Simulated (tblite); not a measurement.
## Geometry relaxation of C4H5F3O2Si

- system: C4H5F3O2Si, SMILES O=C[SiH2]CC(=O)C(F)(F)F
- method: GFN2-xTB geometry optimisation, gas phase (tblite 0.8.0)

It belongs to a series of runs on one base structure; here: H on C replaced by COCF3.

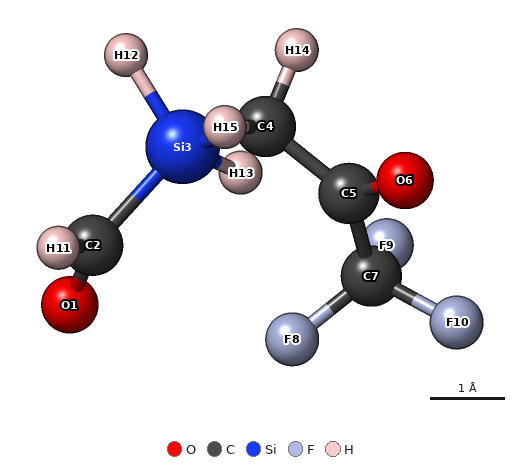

*The input geometry (ball-and-stick view, seen at a tilt; atoms are numbered from 1 in the order of the input).*

Input file
```
{"job": {"kind": "relax", "xc": "GFN2-xTB", "basis": "xTB"}, "charge": 0, "multiplicity": 1}
O      2.520000     1.845700    -0.449600
C      2.200800     0.739900    -0.036000
Si     1.026400    -0.370500    -0.908700
C     -0.144600    -1.239400     0.192700
C     -1.312900    -0.495500     0.671000
O     -2.106900    -1.067300     1.408200
C     -1.617300     0.922700     0.293200
F     -0.566100     1.702600     0.732800
F     -1.766700     1.094900    -1.058700
F     -2.813000     1.276000     0.940800
H      2.628500     0.341900     0.906200
H      1.841100    -1.408700    -1.578900
H      0.269900     0.446400    -1.856800
H     -0.536300    -2.137200    -0.371300
H      0.372500    -1.643600     1.093200
```

The first line tells a small driver script what to run in tblite; the rest is the geometry in Å.

Machine: 1 CPU thread, shared host.

Command:
```bash
OMP_NUM_THREADS=1 python <driver script> task.json out
```

Output
```
step      E/eV     max force
  0    -954.55019    3.456
  1    -954.81861    3.872
  2    -954.99050    1.415
  3    -955.05491    0.671
  4    -955.11033    0.538
  5    -955.12113    0.488
  6    -955.13548    0.321
  7    -955.15197    0.270
  8    -955.15712    0.259
  9    -955.16654    0.201
 10    -955.17243    0.181
 11    -955.17778    0.184
 12    -955.18153    0.139
 13    -955.18461    0.153
 14    -955.18680    0.134
 15    -955.18863    0.152
 16    -955.19010    0.105
 17    -955.19140    0.091
 18    -955.19258    0.082
 19    -955.19355    0.093
 20    -955.19429    0.077
 21    -955.19494    0.082
 22    -955.19563    0.080
 23    -955.19642    0.090
 24    -955.19719    0.099
 25    -955.19779    0.071
 26    -955.19828    0.056
 27    -955.19881    0.065
 28    -955.19941    0.089
 29    -955.20004    0.091
 30    -955.20067    0.070
 31    -955.20135    0.089
 32    -955.20225    0.106
 33    -955.20342    0.120
 34    -955.20462    0.119
 35    -955.20567    0.082
 36    -955.20653    0.064
 37    -955.20718    0.070
 38    -955.20791    0.077
 39    -955.20877    0.082
 40    -955.20959    0.068
 41    -955.21024    0.063
 42    -955.21065    0.077
 43    -955.21116    0.086
 44    -955.21161    0.064
 45    -955.21217    0.043
 46    -955.21232    0.042
 47    -955.21283    0.048
 48    -955.21329    0.069
 49    -955.21420    0.099
 50    -955.21541    0.108
 51    -955.21699    0.115
 52    -955.21851    0.102
 53    -955.21991    0.100
 54    -955.22049    0.232
 55    -955.22214    0.195
 56    -955.22385    0.103
 57    -955.22680    0.095
 58    -955.23022    0.177
 59    -955.23313    0.271
 60    -955.23732    0.204
 61    -955.24151    0.338
 62    -955.24942    0.322
 63    -955.25406    0.234
 64    -955.26276    0.287
 65    -955.27496    0.412
 66    -955.28782    0.724
 67    -955.31059    0.417
 68    -955.32897    0.947
 69    -955.33812    0.557
 70    -955.35061    0.281
 71    -955.35901    0.818
 72    -955.37012    0.677
 73    -955.38245    0.368
 74    -955.39295    0.272
 75    -955.40058    0.354
 76    -955.40467    0.393
 77    -955.41427    0.319
 78    -955.42645    0.333
 79    -955.43726    0.251
 80    -955.44245    0.261
 81    -955.44718    0.179
 82    -955.45147    0.161
 83    -955.45397    0.251
 84    -955.45666    0.169
 85    -955.46083    0.197
 86    -955.46534    0.184
 87    -955.46923    0.212
 88    -955.47133    0.139
 89    -955.47259    0.220
 90    -955.47409    0.185
 91    -955.47595    0.113
 92    -955.47891    0.144
 93    -955.48071    0.125
 94    -955.48215    0.174
 95    -955.48349    0.117
 96    -955.48421    0.101
 97    -955.48478    0.039
 98    -955.48501    0.043
 99    -955.48530    0.048
100    -955.48555    0.036
101    -955.48585    0.042
102    -955.48611    0.033
103    -955.48633    0.031
104    -955.48654    0.053
105    -955.48679    0.055
106    -955.48719    0.059
107    -955.48778    0.086
108    -955.48854    0.089
109    -955.48921    0.071
110    -955.48963    0.048
111    -955.48980    0.034
112    -955.48991    0.026
113    -955.49003    0.027
114    -955.49019    0.030
115    -955.49034    0.029
116    -955.49045    0.022
117    -955.49051    0.019
118    -955.49056    0.017
119    -955.49063    0.019
120    -955.49073    0.025
121    -955.49085    0.030
122    -955.49097    0.031
123    -955.49109    0.032
124    -955.49121    0.029
125    -955.49140    0.033
126    -955.49169    0.051
127    -955.49211    0.064
128    -955.49268    0.063
129    -955.49330    0.044
130    -955.49377    0.037
131    -955.49397    0.053
132    -955.49398    0.069
133    -955.49421    0.054
134    -955.49432    0.053
135    -955.49454    0.054
136    -955.49479    0.067
137    -955.49525    0.086
138    -955.49593    0.103
139    -955.49667    0.112
140    -955.49716    0.054
141    -955.49759    0.092
142    -955.49792    0.066
143    -955.49821    0.043
144    -955.49865    0.054
145    -955.49887    0.056
146    -955.49909    0.053
147    -955.49930    0.044
148    -955.49959    0.082
149    -955.50019    0.089
150    -955.50085    0.165
151    -955.50201    0.078
152    -955.50278    0.133
153    -955.50337    0.105
154    -955.50420    0.037
155    -955.50312    0.253
156    -955.50472    0.057
157    -955.50495    0.036
158    -955.50522    0.069
159    -955.50535    0.039
160    -955.50550    0.023
161    -955.50559    0.024
162    -955.50566    0.018
163    -955.50571    0.027
164    -955.50579    0.032
165    -955.50589    0.032
166    -955.50598    0.036
167    -955.50607    0.036
168    -955.50619    0.025
169    -955.50628    0.022
170    -955.50635    0.030
171    -955.50643    0.025
172    -955.50650    0.019
173    -955.50659    0.024
174    -955.50666    0.022
175    -955.50673    0.025
176    -955.50679    0.024
177    -955.50686    0.046
178    -955.50696    0.059
179    -955.50712    0.048
180    -955.50783    0.045
181    -955.50817    0.059
182    -955.50866    0.104
183    -955.50888    0.114
184    -955.50914    0.090
185    -955.50950    0.095
186    -955.51007    0.054
187    -955.51024    0.068
188    -955.51036    0.059
189    -955.51048    0.030
190    -955.51053    0.017
191    -955.51056    0.013
192    -955.51057    0.009
```

Trajectory as extended XYZ (Å, eV, eV/Å), 7 of the 193 frames kept, from step=0 to step=192
```
15
Properties=species:S:1:pos:R:3:forces:R:3 step=0 energy=-954.55019
O     2.5200    1.8457   -0.4496   -0.2100  -1.3380   0.6310
C     2.2008    0.7399   -0.0360    1.1470   2.0800   0.3570
Si    1.0264   -0.3705   -0.9087    0.2650  -0.0240  -2.5840
C    -0.1446   -1.2394    0.1927   -0.1150  -1.4380   0.4190
C    -1.3129   -0.4955    0.6710   -1.7400  -2.5060   1.6230
O    -2.1069   -1.0673    1.4082    0.6070   0.9370  -0.6320
C    -1.6173    0.9227    0.2932   -0.6940   1.2500   0.1250
F    -0.5661    1.7026    0.7328   -1.4610  -0.3130  -0.5870
F    -1.7667    1.0949   -1.0587   -0.1650   0.2380   1.6440
F    -2.8130    1.2760    0.9408    2.1400   0.0940  -1.3290
H     2.6285    0.3419    0.9062    0.2700   0.2730   0.1130
H     1.8411   -1.4087   -1.5789   -0.1090   0.1400   0.1180
H     0.2699    0.4464   -1.8568    0.2720  -0.1470  -0.1720
H    -0.5363   -2.1372   -0.3713    0.2400   0.7280   0.7410
H     0.3725   -1.6436    1.0932   -0.4450   0.0260  -0.4680
15
Properties=species:S:1:pos:R:3:forces:R:3 step=32 energy=-955.20225
O     2.6361    1.8467   -0.3801   -0.0090   0.0330  -0.0470
C     2.1968    0.7968    0.0024    0.0320   0.0010   0.0110
Si    1.0263   -0.3234   -1.0304   -0.0230  -0.0650  -0.0530
C    -0.1778   -1.2413    0.1537   -0.0060   0.0460   0.0080
C    -1.3844   -0.5909    0.7436   -0.0150   0.0360   0.0180
O    -2.1612   -1.1244    1.4825    0.0150   0.0230  -0.0150
C    -1.6369    0.8975    0.3478    0.0290  -0.0140  -0.0120
F    -0.5604    1.6604    0.6036    0.0230  -0.0180   0.0160
F    -1.8879    1.0143   -0.9659   -0.0350  -0.0200  -0.0060
F    -2.6654    1.4283    0.9999    0.0190  -0.0340  -0.0050
H     2.5235    0.4060    0.9893   -0.0030  -0.0120   0.1050
H     1.8709   -1.4182   -1.5273    0.0030   0.0450  -0.0370
H     0.3736    0.4238   -2.0927   -0.0050  -0.0090  -0.0070
H    -0.5522   -2.1373   -0.3513    0.0160   0.0250   0.0210
H     0.3945   -1.6304    1.0029   -0.0410  -0.0370   0.0020
15
Properties=species:S:1:pos:R:3:forces:R:3 step=64 energy=-955.26276
O     2.9916    1.4842   -0.4420   -0.0510  -0.0530   0.2770
C     2.1514    0.8319    0.1251    0.1820   0.1210  -0.0640
Si    1.0185   -0.2814   -0.9495    0.0870  -0.0550  -0.1280
C    -0.2113   -1.3047    0.1057   -0.0500  -0.0530  -0.0140
C    -1.2494   -0.5924    0.8803   -0.0570   0.0660   0.1250
O    -1.7739   -0.9524    1.8971    0.1330   0.0940  -0.1130
C    -1.6236    0.8020    0.2789    0.0480   0.0600   0.1240
F    -0.5532    1.6206    0.3795    0.0350   0.0450   0.0150
F    -1.9308    0.7552   -1.0249   -0.1740  -0.0810   0.0900
F    -2.6130    1.4091    0.9209   -0.1290  -0.1250  -0.0660
H     2.0323    0.9147    1.2319    0.0470  -0.0260  -0.2080
H     1.7963   -1.3223   -1.6154    0.1570  -0.0220  -0.0130
H     0.3994    0.5757   -1.9538    0.0010  -0.0270   0.0070
H    -0.7453   -1.9216   -0.6175   -0.1010  -0.0110  -0.0680
H     0.3066   -2.0106    0.7620   -0.1280   0.0660   0.0350
15
Properties=species:S:1:pos:R:3:forces:R:3 step=96 energy=-955.48421
O     3.2313    1.1542    0.0408   -0.0270  -0.0310   0.0230
C     2.1227    0.7477    0.2695    0.0230   0.0140  -0.0200
Si    1.1754   -0.3596   -0.9919   -0.0010   0.0120  -0.0200
C    -0.3037   -1.2651   -0.1113   -0.0200   0.0140  -0.0310
C    -0.9124   -0.3971    0.9000   -0.0410   0.0100  -0.0630
O    -0.7311   -0.4202    2.0864    0.0390  -0.0250   0.0900
C    -1.7966    0.7426    0.3077    0.0080   0.0140  -0.0180
F    -1.0050    1.7947    0.0076   -0.0240  -0.0120  -0.0080
F    -2.4166    0.4047   -0.8341    0.0160  -0.0180   0.0260
F    -2.7268    1.1640    1.1577    0.0180   0.0190  -0.0260
H     1.6142    1.0456    1.2094    0.0020  -0.0110   0.0230
H     2.0460   -1.4176   -1.4990   -0.0020   0.0080   0.0000
H     0.6611    0.5120   -2.0469   -0.0280  -0.0130   0.0130
H    -1.0229   -1.5247   -0.8839    0.0170  -0.0040  -0.0120
H     0.0598   -2.1732    0.3661    0.0200   0.0230   0.0210
15
Properties=species:S:1:pos:R:3:forces:R:3 step=128 energy=-955.49268
O     3.2726    1.0625    0.1542    0.0060  -0.0300  -0.0250
C     2.1349    0.7060    0.3076    0.0040   0.0380   0.0040
Si    1.1775   -0.3196   -1.0167    0.0060   0.0430   0.0460
C    -0.2781   -1.2356   -0.1071    0.0360  -0.0070  -0.0410
C    -0.8987   -0.3715    0.8999   -0.0150   0.0070  -0.0320
O    -0.7046   -0.3729    2.0853    0.0160  -0.0080  -0.0030
C    -1.8244    0.7229    0.2876   -0.0280   0.0250  -0.0230
F    -1.0648    1.7216   -0.2120    0.0180   0.0010   0.0160
F    -2.5632    0.2719   -0.7389   -0.0060  -0.0140   0.0360
F    -2.6527    1.2584    1.1764   -0.0040  -0.0080  -0.0180
H     1.5970    0.9969    1.2352   -0.0100  -0.0220  -0.0090
H     2.0289   -1.3698   -1.5712   -0.0080   0.0130  -0.0040
H     0.6401    0.5868   -2.0296    0.0130  -0.0210   0.0150
H    -0.9925   -1.5274   -0.8723   -0.0070  -0.0060   0.0180
H     0.1235   -2.1222    0.3799   -0.0190  -0.0110   0.0200
15
Properties=species:S:1:pos:R:3:forces:R:3 step=160 energy=-955.50550
O     3.6228    0.4745    0.3001   -0.0160   0.0160  -0.0010
C     2.4254    0.4523    0.4134    0.0100  -0.0150  -0.0020
Si    1.2453   -0.1330   -0.9947   -0.0010  -0.0010  -0.0020
C    -0.2120   -1.0647   -0.1040    0.0070   0.0000  -0.0090
C    -0.8774   -0.1490    0.8259    0.0020  -0.0090  -0.0030
O    -0.5280    0.1322    1.9411    0.0030  -0.0040   0.0060
C    -2.1181    0.5679    0.2130   -0.0060   0.0110  -0.0060
F    -1.7290    1.4390   -0.7396    0.0020  -0.0100  -0.0060
F    -2.9574   -0.2938   -0.3834    0.0020   0.0030   0.0100
F    -2.8166    1.2496    1.1135   -0.0010   0.0010  -0.0020
H     1.9594    0.7823    1.3657    0.0100   0.0040  -0.0020
H     1.9006   -1.1300   -1.8376   -0.0060   0.0030   0.0070
H     0.7441    1.0207   -1.7366    0.0040  -0.0040   0.0140
H    -0.8961   -1.4521   -0.8530   -0.0010   0.0020  -0.0040
H     0.2325   -1.8878    0.4544   -0.0080   0.0030   0.0010
15
Properties=species:S:1:pos:R:3:forces:R:3 step=192 energy=-955.51057
O     3.6216    0.5955    0.3029   -0.0040   0.0020   0.0010
C     2.4394    0.4348    0.4578    0.0050  -0.0010   0.0000
Si    1.2676   -0.1135   -0.9723   -0.0010   0.0030  -0.0040
C    -0.2186   -1.0479   -0.1370   -0.0010   0.0010   0.0000
C    -0.8794   -0.1428    0.8062    0.0000   0.0040   0.0080
O    -0.5271    0.1273    1.9233   -0.0020  -0.0020  -0.0090
C    -2.1341    0.5552    0.2021   -0.0040   0.0050  -0.0040
F    -1.8162    1.2107   -0.9322   -0.0010  -0.0050   0.0060
F    -3.0757   -0.3427   -0.1308    0.0060   0.0070   0.0020
F    -2.6894    1.4360    1.0265    0.0000  -0.0050  -0.0030
H     1.9883    0.6201    1.4551    0.0000  -0.0030   0.0000
H     1.9265   -1.0964   -1.8284    0.0000   0.0010  -0.0010
H     0.7932    1.0651   -1.6916    0.0020  -0.0020   0.0020
H    -0.9000   -1.3975   -0.9070    0.0000  -0.0020   0.0000
H     0.1995   -1.8957    0.4034    0.0010  -0.0030   0.0030
```

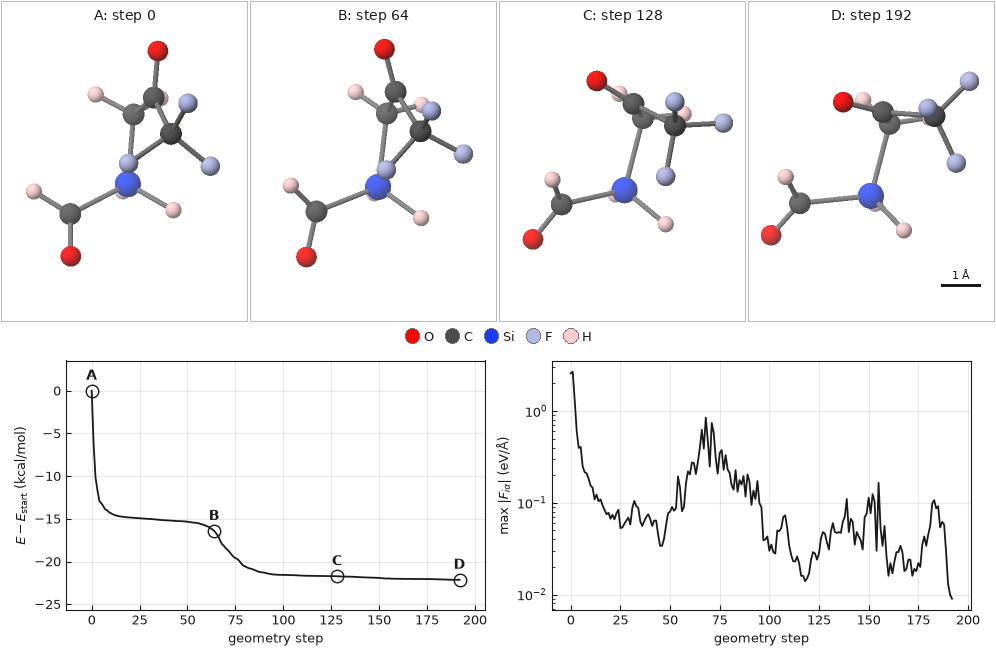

*Frames of the relaxation (ball-and-stick view, seen at an oblique angle) above the curves, on which the letters mark them (steps are counted from 0).*

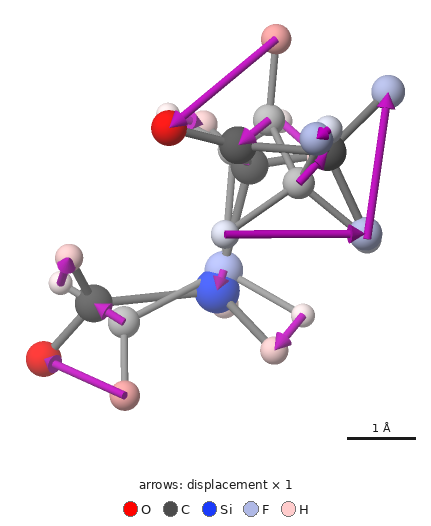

*Start (faint) and end (solid) with the displacements as pink arrows, at true length (ball-and-stick view, seen at an oblique angle). The two geometries are laid on each other by the best rigid fit.*

F9 moves most after the best rigid fit: 2.21 Å. Largest moves by element: F 2.21 Å, O 2.14 Å, H 0.91 Å, C 0.64 Å, Si 0.32 Å. Among the contacts that change: Si3–C4 1.827 → 1.944 Å, C2–Si3 1.837 → 1.928 Å, C7–F10 1.405 → 1.328 Å, C5–C7 1.499 → 1.558 Å. Among the angles that change: C4–C5–C7 124.1° → 113.0°, Si3–C4–C5 117.8° → 108.9°, C4–C5–O6 118.4° → 127.2°. After 192 geometry steps the energy has fallen by 22.1 kcal/mol. Largest force component: 2.6 eV/Å at the start, 0.009 eV/Å at the end. (Atoms are counted from 1 in the order of the input.)

Key numbers

```json
{"quantity": "outcome", "value": "converged"}
{"quantity": "total energy", "value": "−955.5106 eV"}
{"quantity": "wall time", "value": "2.5 s"}
{"quantity": "peak memory", "value": "0.18 GiB"}
```

Hardware used: one thread of Arm Neoverse N1. The machine was shared with other jobs.
